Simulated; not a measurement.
# Dielectric response of HfO2 (110) films

Wanted: ε of fluorite HfO2 (110) by finite fields on slabs, and the band edges against the vacuum where run.

Calculated with an electronic-structure code; plane-wave DFT, PBEsol, built-in PAW.

**1. Set-up**

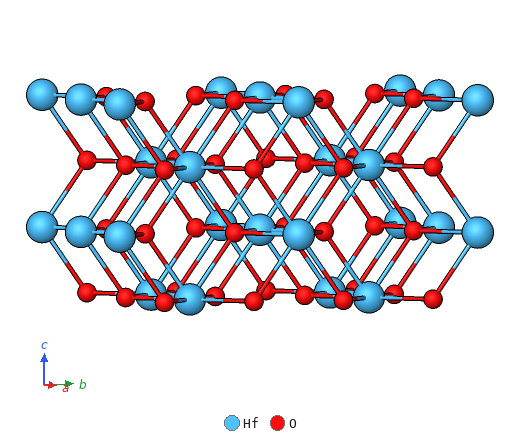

The starting structure, seen from the side, with the c axis up (hafnium blue, oxygen red). 2×2×1 cells are drawn. Some periodic images of atoms are drawn too.

The cell holds 12 atoms: 4 Hf and 8 O. Cell: a = 3.592 Å, b = 5.080 Å, c = 23.388 Å, α = 90.0°, β = 90.0°, γ = 90.0°. It derives from HfO2 (fluorite HfO2). Vacuum lies along c.

**2. Relaxing the slab, 12 atoms, units 4**

The structure is relaxed first, because levels and dipoles at a surface follow the positions of the outer atoms.

input.yaml reads:

```yaml
crystal:
  lattice:
    - [3.59210245, 0.0, 0.0]
    - [0.0, 5.08, 0.0]
    - [0.0, 0.0, 23.3881536726]
  atoms:
    - { symbol: Hf, position: [0.5, 0.5, 0.384810196] }
    - { symbol: O, position: [0.0, 0.75, 0.384810196] }
    - { symbol: O, position: [0.0, 0.25, 0.384810196] }
    - { symbol: Hf, position: [0.0, 0.0, 0.4616033987] }
    - { symbol: O, position: [0.5, 0.25, 0.4616033987] }
    - { symbol: O, position: [0.5, 0.75, 0.4616033987] }
    - { symbol: Hf, position: [0.5, 0.5, 0.5383966013] }
    - { symbol: O, position: [0.0, 0.75, 0.5383966013] }
    - { symbol: O, position: [0.0, 0.25, 0.5383966013] }
    - { symbol: Hf, position: [0.0, 0.0, 0.615189804] }
    - { symbol: O, position: [0.5, 0.25, 0.615189804] }
    - { symbol: O, position: [0.5, 0.75, 0.615189804] }
kpoints:
  mp_grid: { grid: [8, 6, 1] }
hamiltonian:
  xc: pbesol
scf:
  occupations: { method: fixed }
  convergence: { dr2_threshold: 1.0e-09 }
efield:
  axis: 3
  dipole_correction: true
  ramp_position: 0.97
  ramp_width: 0.06
relax:
  f_tol: 0.003
  max_steps: 100
output:
  eigenvalues: true
  write_potential: true
  write_density: true
  volumetric_format: npy
```

Started as:

```sh
$ dft run input.yaml --threads 4 --pin off --max-ram 12288MiB --backend cpu --events-out ev --progress --plain --runs-dir out
```

Numbers of over 12 decimals in the logs are rounded to 6 here.

Log:

```text
Engine: dft, aarch64-unknown-linux-gnu
Pseudopotentials: kind: paw
Pseudopotential: Hf, paw, valence charge 26, recommended cutoff 420 eV (normal), Hf.paw
Pseudopotential: O, paw, valence charge 6, recommended cutoff 420 eV (normal), O.paw
Functional definition: PBEsol
  exchange = pbesol_x
  correlation = pbesol_c
Crystal: 12 atoms, lattice volume = 426.784 Å³
Basis set: ecut = 420 eV, 8287 PW (Γ), exchange–correlation on 50×72×320 points (8 copies of the dense FFT grid, shifted against one another)
Bands: 92, of which v1, the nominal top of the filled ones, is band 76 counted from 1 (75 counted from 0)
Symmetry: 4 space group operations
k-points: 20 of 48
Non-local potential: Hf, projectors of the file, l = 0: 3, l = 1: 2, l = 2: 2, l = 3: 3
Non-local potential: O, projectors of the file, l = 0: 2, l = 1: 2, l = 2: 1
PAW form: soft (Blöchl's): semilocal exchange-correlation on the pseudo side does not see the compensation charge
PAW frozen core: Hf, regenerated for the run's functional, and the local potential with it (the file was generated under x = pbe(κ = 0.804, μ = 0.219515), c = pbe(β = 0.066725))
PAW frozen core: O, regenerated for the run's functional, and the local potential with it (the file was generated under x = pbe(κ = 0.804, μ = 0.219515), c = pbe(β = 0.066725))
PAW one-centre angular grid: Hf, 590 points (default); XC on 64 Gauss nodes
PAW one-centre angular grid: O, 110 points (default); XC on 64 Gauss nodes
Initial density: superposition of atomic densities (neutral atoms: chi_scale 0, normalization atom), corrected by the library's trained network
Initial wavefunctions: pseudopotential atomic-orbital guess
Functional: x = pbesol(κ = 0.804, μ = 0.123457), c = pbesol(β = 0.046)
SCF iter   1: F=—  HF=-66895.122860 eV  |F-HF|=—  |Δ(HF+E_count)|=         —  Δρ=8.11e-3  dr2=2.35e-1  ethr=1.77e-3  p=0.000 e·Å  D=2.75e-14 V/Å  ΔV_dip=-0.00 eV  dr2_dipole=3.97e-9  V_vac-E_F(+/−)=3.98/3.98 eV  ⟨swp⟩=4.5  Hψ=6019  notcnv=0  defer=280
efield: sawtooth ramp at fractional position 0.9700 (set: `efield.ramp_position`, or a place that a band, a saddle search or an elastic batch's reference lends), width 0.0600; the density the first Hamiltonian is built on has a dipole p = 0.000 e·Å; the dipole correction subtracts the counter field D = 2.75e-14 V/Å, which shifts the + side's vacuum level by -0.00 eV against the − side's; the planar-averaged density in the ramp window peaks in size at 7.5e-6 e/Å³
preconditioner: auto → Resta (q_TF=auto, 2.297 Å⁻¹)  ε∞=2.6  [insulator: Δε(μ)=1.632 eV  Ē_g=16.852 eV  n_scr=96 (ndim 8)  ℏωp=21.6 eV  f_vac=0.648  ε∞_Penn≈2.6  vacuum switching on, ρ_ref=2.1e-2 e/Å³]
SCF iter   2: F=—  HF=-66895.082413 eV  |F-HF|=—  |Δ(HF+E_count)|=   4.04e-2  Δρ=2.74e-3  dr2=3.69e-2  ethr=1.54e-4  p=0.000 e·Å  D=1.16e-5 V/Å  ΔV_dip=-0.00 eV  dr2_dipole=5.31e-9  V_vac-E_F(+/−)=3.90/3.90 eV  ⟨swp⟩=2.9  Hψ=3385  notcnv=0  defer=280
density mixer auto → msr1: gapped (density of states about μ 0.04 of a free-electron gas's, 96 screened modes)
SCF iter   3: F=—  HF=-66895.077488 eV  |F-HF|=—  |Δ(HF+E_count)|=   4.92e-3  Δρ=1.10e-3  dr2=5.17e-3  ethr=2.43e-5  p=0.000 e·Å  D=3.03e-7 V/Å  ΔV_dip=-0.00 eV  dr2_dipole=3.43e-14  V_vac-E_F(+/−)=3.74/3.74 eV  ⟨swp⟩=2.9  Hψ=2930  notcnv=0  defer=280
SCF iter   4: F=—  HF=-66895.078229 eV  |F-HF|=—  |Δ(HF+E_count)|=   7.41e-4  Δρ=3.53e-4  dr2=8.16e-4  ethr=3.40e-6  p=-0.000 e·Å  D=-1.29e-6 V/Å  ΔV_dip=0.00 eV  dr2_dipole=6.33e-12  V_vac-E_F(+/−)=3.64/3.64 eV  ⟨swp⟩=3.3  Hψ=3471  notcnv=0  defer=280
SCF iter   5: F=—  HF=-66895.078327 eV  |F-HF|=—  |Δ(HF+E_count)|=   9.80e-5  Δρ=1.08e-4  dr2=5.50e-5  ethr=5.37e-7  p=-0.000 e·Å  D=-2.25e-7 V/Å  ΔV_dip=0.00 eV  dr2_dipole=3.83e-13  V_vac-E_F(+/−)=3.58/3.58 eV  ⟨swp⟩=2.0  Hψ=3139  notcnv=0  defer=280
SCF iter   6: F=—  HF=-66895.078326 eV  |F-HF|=—  |Δ(HF+E_count)|=   7.01e-7  Δρ=5.58e-5  dr2=9.99e-6  ethr=3.62e-8  p=0.000 e·Å  D=1.12e-8 V/Å  ΔV_dip=-0.00 eV  dr2_dipole=2.46e-12  V_vac-E_F(+/−)=3.57/3.57 eV  ⟨swp⟩=2.0  Hψ=3099  notcnv=0  defer=236
SCF iter   7: F=—  HF=-66895.078121 eV  |F-HF|=—  |Δ(HF+E_count)|=   2.05e-4  Δρ=4.13e-5  dr2=6.90e-6  ethr=6.57e-9  p=-0.000 e·Å  D=-5.01e-7 V/Å  ΔV_dip=0.00 eV  dr2_dipole=7.99e-12  V_vac-E_F(+/−)=3.56/3.56 eV  ⟨swp⟩=2.0  Hψ=2975  notcnv=0  defer=188
SCF iter   8: F=—  HF=-66895.078121 eV  |F-HF|=—  |Δ(HF+E_count)|=   4.02e-7  Δρ=6.07e-6  dr2=1.16e-7  ethr=4.54e-9  p=-0.000 e·Å  D=-8.11e-8 V/Å  ΔV_dip=0.00 eV  dr2_dipole=1.98e-14  V_vac-E_F(+/−)=3.56/3.56 eV  ⟨swp⟩=2.0  Hψ=2780  notcnv=0  defer=189
SCF iter   9: F=—  HF=-66895.078121 eV  |F-HF|=—  |Δ(HF+E_count)|=   2.55e-7  Δρ=1.70e-6  dr2=1.22e-8  ethr=7.64e-11  p=-0.000 e·Å  D=-4.94e-10 V/Å  ΔV_dip=0.00 eV  dr2_dipole=2.37e-17  V_vac-E_F(+/−)=3.56/3.56 eV  ⟨swp⟩=2.5  Hψ=3198  notcnv=0  defer=189
iter 10 did not close the SCF: its close was put off until two iterations running show no level that it waits for move by more than its bar (scf_convergence_deferred on its scf_iter line)
SCF iter  10: F=-66895.078121 eV  HF=-66895.078121 eV  |F-HF|=7.28e-10  |Δ(HF+E_count)|=   1.09e-8  Δρ=4.12e-7  dr2=6.64e-10  ethr=1.00e-12  p=0.000 e·Å  D=1.88e-8 V/Å  ΔV_dip=-0.00 eV  dr2_dipole=4.23e-14  V_vac-E_F(+/−)=3.56/3.56 eV  ⟨swp⟩=18.1  Hψ=16105  notcnv=0
iter 11 did not close the SCF: its close was put off until two iterations running show no level that it waits for move by more than its bar (scf_convergence_deferred on its scf_iter line)
SCF iter  11: F=-66895.078121 eV  HF=-66895.078121 eV  |F-HF|=2.91e-10  |Δ(HF+E_count)|=  2.91e-11  Δρ=1.92e-7  dr2=2.13e-10  ethr=1.00e-12  p=-0.000 e·Å  D=-1.77e-8 V/Å  ΔV_dip=0.00 eV  dr2_dipole=6.60e-14  V_vac-E_F(+/−)=3.56/3.56 eV  ⟨swp⟩=7.5  Hψ=11954  notcnv=0
SCF iter  12: F=-66895.078121 eV  HF=-66895.078121 eV  |F-HF|=1.16e-10  |Δ(HF+E_count)|=  5.82e-11  Δρ=7.62e-8  dr2=1.67e-11  ethr=1.00e-12  p=0.000 e·Å  D=8.65e-9 V/Å  ΔV_dip=-0.00 eV  dr2_dipole=9.22e-15  V_vac-E_F(+/−)=3.56/3.56 eV  ⟨swp⟩=6.2  Hψ=11335  notcnv=0
SCF 1 converged in 12 iterations: F = -66895.078121 eV  dr2 = 1.67e-11
  greatest PAW one-centre occupation: 0.999 electrons in one spin orbital (limit 2), on the Hf atom at site 3 (counted from 0), in its partial waves of l = 3
relax step   1: F+E_penalty+E_count = -66895.07812134 eV  Δ(F+E_penalty+E_count) = +0.000e0 eV  max|allowed force component| = 4.559e0 eV/Å  Δτ_max = 0.0000 Å  (12 SCF iters, accepted)
Initial density: handed on by an earlier stage of this run
Initial wavefunctions: those handed on with the density
[...]
relax step   6: F+E_penalty+E_count = -66897.21260408 eV  Δ(F+E_penalty+E_count) = -1.950e-4 eV  max|allowed force component| = 9.283e-3 eV/Å  Δτ_max = 0.0019 Å  (10 SCF iters, accepted)
SCF iter   1: F=—  HF=-66897.212846 eV  |F-HF|=—  |Δ(HF+E_count)|=         —  Δρ=3.44e-5  dr2=1.30e-5  ethr=6.80e-8  p=0.000 e·Å  D=2.72e-8 V/Å  ΔV_dip=-0.00 eV  dr2_dipole=3.03e-13  V_vac-E_F(+/−)=5.30/5.30 eV  ⟨swp⟩=2.0  Hψ=2755  notcnv=0  defer=18
efield: sawtooth ramp at fractional position 0.9700 (set: `efield.ramp_position`, or a place that a band, a saddle search or an elastic batch's reference lends), width 0.0600; the density the first Hamiltonian is built on has a dipole p = 0.000 e·Å; the dipole correction subtracts the counter field D = 2.72e-8 V/Å, which shifts the + side's vacuum level by -0.00 eV against the − side's; the planar-averaged density in the ramp window peaks in size at 6.2e-6 e/Å³
preconditioner: auto → Resta (q_TF=auto, 2.297 Å⁻¹)  ε∞=2.5  [insulator: Δε(μ)=3.331 eV  Ē_g=17.507 eV  n_scr=96 (ndim 8)  ℏωp=21.6 eV  f_vac=0.662  ε∞_Penn≈2.5  vacuum switching on, ρ_ref=2.2e-2 e/Å³]
SCF iter   2: F=—  HF=-66897.212612 eV  |F-HF|=—  |Δ(HF+E_count)|=   2.34e-4  Δρ=1.66e-5  dr2=1.30e-6  ethr=8.54e-9  p=-0.000 e·Å  D=-7.47e-8 V/Å  ΔV_dip=0.00 eV  dr2_dipole=1.43e-16  V_vac-E_F(+/−)=5.30/5.30 eV  ⟨swp⟩=2.0  Hψ=2593  notcnv=0  defer=19  κ⁻¹=1.0e0(r=1)
density mixer auto → broyden: gapped, where msr1 would fit the directions that read negative (density of states about μ 0.00 of a free-electron gas's, 96 screened modes)
SCF iter   3: F=—  HF=-66897.212611 eV  |F-HF|=—  |Δ(HF+E_count)|=   2.94e-7  Δρ=9.05e-6  dr2=3.35e-7  ethr=8.52e-10  p=-0.000 e·Å  D=-7.37e-8 V/Å  ΔV_dip=0.00 eV  dr2_dipole=1.71e-14  V_vac-E_F(+/−)=5.30/5.30 eV  ⟨swp⟩=2.0  Hψ=2857  notcnv=0  defer=19  κ⁻¹=7.2e-2(r=2)
SCF iter   4: F=—  HF=-66897.212611 eV  |F-HF|=—  |Δ(HF+E_count)|=   6.84e-8  Δρ=3.00e-6  dr2=2.72e-8  ethr=2.20e-10  p=-0.000 e·Å  D=-9.74e-8 V/Å  ΔV_dip=0.00 eV  dr2_dipole=1.07e-14  V_vac-E_F(+/−)=5.30/5.30 eV  ⟨swp⟩=2.0  Hψ=2350  notcnv=0  defer=19  κ⁻¹=4.1e-3(r=3)
SCF iter   5: F=—  HF=-66897.212611 eV  |F-HF|=—  |Δ(HF+E_count)|=   4.37e-9  Δρ=1.04e-6  dr2=2.21e-9  ethr=1.79e-11  p=-0.000 e·Å  D=-7.43e-8 V/Å  ΔV_dip=0.00 eV  dr2_dipole=9.67e-14  V_vac-E_F(+/−)=5.30/5.30 eV  ⟨swp⟩=2.0  Hψ=2978  notcnv=0  defer=19  κ⁻¹=3.1e-4(r=4)
iter 6 did not close the SCF: its close was put off until two iterations running show no level that it waits for move by more than its bar (scf_convergence_deferred on its scf_iter line)
SCF iter   6: F=-66897.212611 eV  HF=-66897.212611 eV  |F-HF|=6.26e-10  |Δ(HF+E_count)|=  8.15e-10  Δρ=3.94e-7  dr2=3.64e-10  ethr=1.00e-12  p=-0.000 e·Å  D=-5.75e-9 V/Å  ΔV_dip=0.00 eV  dr2_dipole=3.45e-15  V_vac-E_F(+/−)=5.30/5.30 eV  ⟨swp⟩=12.4  Hψ=13480  notcnv=0  κ⁻¹=7.9e-5(r=5)
iter 7 did not close the SCF: its close was put off until two iterations running show no level that it waits for move by more than its bar (scf_convergence_deferred on its scf_iter line)
SCF iter   7: F=-66897.212611 eV  HF=-66897.212611 eV  |F-HF|=1.02e-10  |Δ(HF+E_count)|=  4.37e-11  Δρ=1.15e-7  dr2=3.69e-11  ethr=1.00e-12  p=-0.000 e·Å  D=-6.33e-9 V/Å  ΔV_dip=0.00 eV  dr2_dipole=2.75e-20  V_vac-E_F(+/−)=5.30/5.30 eV  ⟨swp⟩=7.2  Hψ=11268  notcnv=0  κ⁻¹=2.9e-6(r=6)
SCF iter   8: F=-66897.212611 eV  HF=-66897.212611 eV  |F-HF|=5.82e-11  |Δ(HF+E_count)|=  2.91e-11  Δρ=2.99e-8  dr2=2.82e-12  ethr=1.00e-12  p=-0.000 e·Å  D=-4.80e-9 V/Å  ΔV_dip=0.00 eV  dr2_dipole=5.71e-16  V_vac-E_F(+/−)=5.30/5.30 eV  ⟨swp⟩=6.7  Hψ=9877  notcnv=0
SCF 7 converged in 8 iterations: F = -66897.212611 eV  dr2 = 2.82e-12
relax step   7: F+E_penalty+E_count = -66897.21261129 eV  Δ(F+E_penalty+E_count) = -7.204e-6 eV  max|allowed force component| = 1.111e-3 eV/Å  Δτ_max = 0.0004 Å  (8 SCF iters, accepted)
WARN: The output density's exchange-correlation potential varies sharply where the density is thin. Do not read a vacuum level from v_tot or v_xc, or from such a field of the output density. On a cell that repeats whose density bears no net charge and no dipole along the vacuum's axis use v_es (v_loc + v_h of the components); under efield.dipole_correction with no amplitude use v_es + v_field, which holds any externa [...]
SCF converged after 8 iterations
Stability not checked: this state was not tested for a lower state beside it, because the mixer in use, unlike msr1, does not test its closes by its own steps (another_mixer; see scf.mixing.algorithm and scf.lower_state_search)
Free energy (F): -66897.212611 eV
Harris-Foulkes:  -66897.212611 eV  (|F-HF|=5.82e-11)
Internal energy: -66897.212611 eV  (E = F + TS)
E sigma→0 (E₀):  -66897.212611 eV
Fermi energy:    1.210109 eV
Dipole field:    D = -0.000000 V/Å  (p = -0.000000 e·Å, saw-weighted, corrected)
Work function:   Φ+ = 5.3004 eV   Φ− = 5.3004 eV
Levels:          The Fermi level and band energies are counted from a zero that moves with the ramp; work functions are not
--- Per-component energies (eV) ---
  E_band       = -2056.967060
  E_kinetic    = 3081.945918
  E_local      = -248692.125404  (includes V_loc(G=0)·N_el)
  E_nonlocal   = -4563.170459
  E_hartree    = 122261.127719
  E_xc         = -1771.685565
  E_vxc        = -1809.467653  (∫ρ·V_xc dr)
  E_paw        = -28444.641958  (= ΣΔE_a)
  E_vpaw       = 5403.575219  (= ΣTr[D̂ρ^β])
  E_aug_tail   = 0.019780  (compensation charges beyond the density's cutoff)
  E_efield     = 0.000000  (sawtooth field / dipole correction)
  E_vefield    = -0.000000  (∫n·V_field dr)
  E_ewald      = 91226.030687
  E_core_change = 5.286670  (= ΣΔE_core)
  E_smearing   = -0.000000  (= −TS)
  E_closure    = -0.000000  (closes the sum)
  Σ components = -66897.212611   (vs F -66897.212611, Δ=0.00e0)
--- Forces (eV/Å), atoms counted from 1 ---
  atom   1  Hf     0.00000000    -0.00000000    -0.00111095
  atom   2  O      0.00000000     0.00015906     0.00017815
  atom   3  O      0.00000000    -0.00015906     0.00017815
  atom   4  Hf     0.00000000     0.00000000     0.00022624
  atom   5  O      0.00000000     0.00012029     0.00055221
  atom   6  O      0.00000000    -0.00012029     0.00055221
  atom   7  Hf     0.00000000    -0.00000000    -0.00022589
  atom   8  O      0.00000000     0.00012045    -0.00055240
  atom   9  O      0.00000000    -0.00012045    -0.00055240
  atom  10  Hf     0.00000000     0.00000000     0.00111107
  atom  11  O      0.00000000     0.00015888    -0.00017814
  atom  12  O      0.00000000    -0.00015888    -0.00017814
  max |Σ_I F_I| component: 8.92e-8 eV/Å
--- Band table (eV; the first three rows and the last of 20) ---
  k-point 0: bands = [... 72 lower, 0.0101, 0.0591, 1.1433, 1.2101, 4.8164, 4.8298, 4.9426, 5.0345, ... 12 higher]
  k-point 1: bands = [... 72 lower, -0.2081, -0.1035, 0.7645, 0.8022, 4.9516, 4.9834, 5.0862, 5.1176, ... 12 higher]
  k-point 2: bands = [... 72 lower, -0.2272, -0.1173, -0.0407, -0.0221, 5.2381, 5.2559, 5.4221, 5.4967, ... 12 higher]
  k-point 19: bands = [... 72 lower, -0.1029, -0.1029, 0.1279, 0.1279, 5.5572, 5.5572, 5.7419, 5.7419, ... 12 higher]
--- Relaxed structure (7 steps of the walk, 7 accepted, 0 SCFs on fresh bases) ---
  F+E_penalty+E_count = -66897.21261129 eV   max|allowed force component| = 1.111e-3 eV/Å
  atoms:
    - { symbol: Hf, position: [0.5, 0.500000, 0.397652] }
    - { symbol: O, position: [0, 0.737584, 0.383904] }
    - { symbol: O, position: [0, 0.262416, 0.383904] }
    - { symbol: Hf, position: [0, -3.0283619867716443e-18, 0.449961] }
    - { symbol: O, position: [0.5, 0.243259, 0.462167] }
    - { symbol: O, position: [0.5, 0.756741, 0.462167] }
    - { symbol: Hf, position: [0.5, 0.500000, 0.550039] }
    - { symbol: O, position: [0, 0.743259, 0.537833] }
    - { symbol: O, position: [0, 0.256741, 0.537833] }
    - { symbol: Hf, position: [0, -3.3349054017532078e-18, 0.602348] }
    - { symbol: O, position: [0.5, 0.237584, 0.616096] }
    - { symbol: O, position: [0.5, 0.762416, 0.616096] }
```

The job ended after 4.1 min (4 threads of Arm Neoverse V1, shared host; peak memory 1.4 GiB; 16 min of CPU time).

Relaxation path:

```
step  energy less that of the first step (eV)  largest force component (eV/Å)
   1                                   0.0000                          4.5588
   2                                  -1.5006                          2.2409
   3                                  -2.0007                          1.1667
   4                                  -2.1267                          0.1451
   5                                  -2.1343                          0.0591
   6                                  -2.1345                          0.0093
   7                                  -2.1345                          0.0011
```

Forces are held to the 4 operations that the run works with; a distortion that breaks them can't arise in this run.

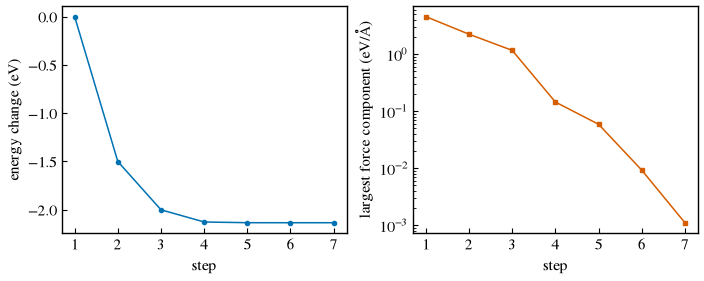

Energy and largest force along the relaxation.

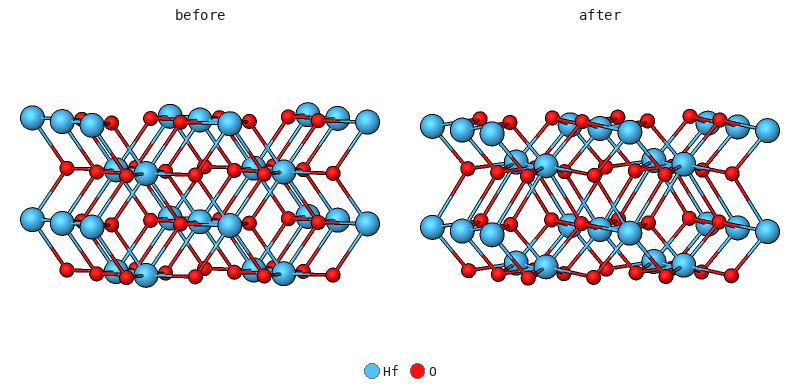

The structure before and after the relaxation, drawn at the same scale.

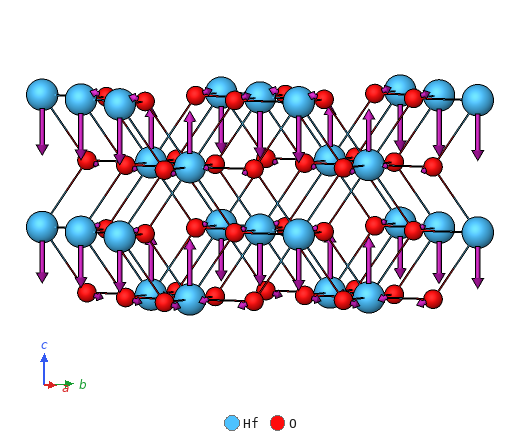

Displacements in the relaxation, exaggerated; the longest in the cell stands for 0.30 Å. 2×2×1 cells are drawn. Some periodic images of atoms are drawn too.

The atoms that moved most (Å):

```
atom     dx      dy      dz  length
Hf10  0.000   0.000  -0.300   0.300
 Hf1  0.000   0.000   0.300   0.300
 Hf4  0.000   0.000  -0.272   0.272
 Hf7  0.000   0.000   0.272   0.272
  O3  0.000   0.063  -0.021   0.067
  O2  0.000  -0.063  -0.021   0.067
 O12  0.000   0.063   0.021   0.067
 O11  0.000  -0.063   0.021   0.067
```

This step gave:

```yaml
gap_on_the_k_mesh: 3.331 eV
dipole_along_the_normal: -6.32e-8 e·Å
ionisation_energy_upper_face: 5.300 eV
electron_affinity_upper_face: 1.969 eV
```

Running mean over 1.796 Å of the planar mean; the ramp of the sawtooth is left out. Electron's electrostatic potential energy less the highest filled level against z:

```
z (Å)  electron's electrostatic potential energy less the highest filled level (eV)
    3                                                                          5.30
    4                                                                          5.30
    5                                                                          5.30
    6                                                                          5.29
    7                                                                          5.16
    8                                                                          1.78
    9                                                                         -5.60
   10                                                                         -8.54
   11                                                                         -5.44
   12                                                                         -4.25
   13                                                                         -7.97
   14                                                                         -7.52
   15                                                                         -1.45
   16                                                                          4.79
   17                                                                          5.28
   18                                                                          5.30
   19                                                                          5.30
   20                                                                          5.30
```

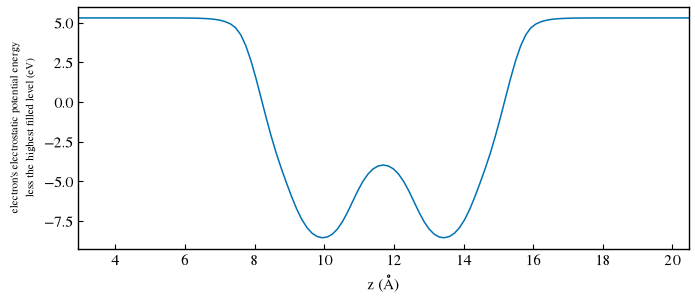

Electron's electrostatic potential energy less the highest filled level against z.

The relaxation took 7 steps and lowered the energy by 2.1 eV; the largest force on the free atoms ends at 0.0011 eV/Å.

The gap is 3.33 eV, with the valence edge 5.30 eV and the conduction edge 1.97 eV under the upper vacuum level.

(Continued in part 2 of 4.)

[Logs are printed without paths, hosts, clocks, repeated set-up lines and the standing remarks that a program may print on its own settings, such as how far it seeks lower states.]

[Hosts, paths, dates, database ids (printed as entryN), source tags and the programs' standing remarks are cut or masked in the printed files.]

[Maps of the electrostatic potential energy from the program leave out the sawtooth potential of an applied field or a dipole correction, so their vacuum need not be flat; planar profiles and work functions include it.]
